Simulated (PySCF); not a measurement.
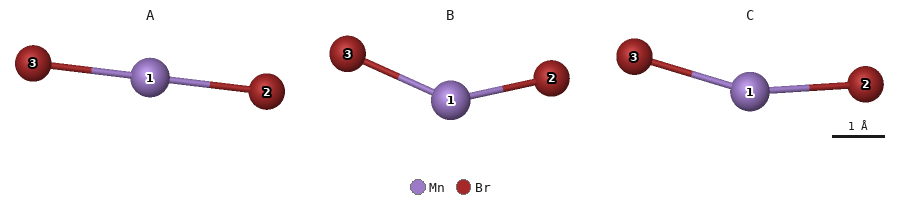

3 geometries from one relaxation of MnBr2 (multiplicity 6), in shuffled order. A ball-and-stick model, seen at a tilt.

The start comes from GFN2-xTB. Its atoms were then displaced at random by about 0.03 Å.

All numbers below come from PBE0-D3(BJ)/def2-SVP geometry optimisation, gas phase in PySCF 2.14.0, density-fitted response routines. 

Q: Put them in the order of the run, from the start to the converged end.

A: B, C, A. They are steps 0, 3, 13, at +14.3 kcal/mol, +1.44 kcal/mol relative to the last. Over 13 geometry steps the energy falls by 14.3 kcal/mol. Mn1 moves most after the best rigid fit: 0.49 Å. Largest moves by element: Mn 0.49 Å, Br 0.39 Å. Near-neighbour distances that change, for instance: Mn1–Br2 2.144 → 2.330 Å, Mn1–Br3 2.186 → 2.330 Å. Among the angles between lasting bonds that change: Br2–Mn1–Br3 139.9° → 180.0°. The run took 2.3 min on 1 thread of Intel(R) Xeon(R) Platinum 8488C, with other jobs on the host.
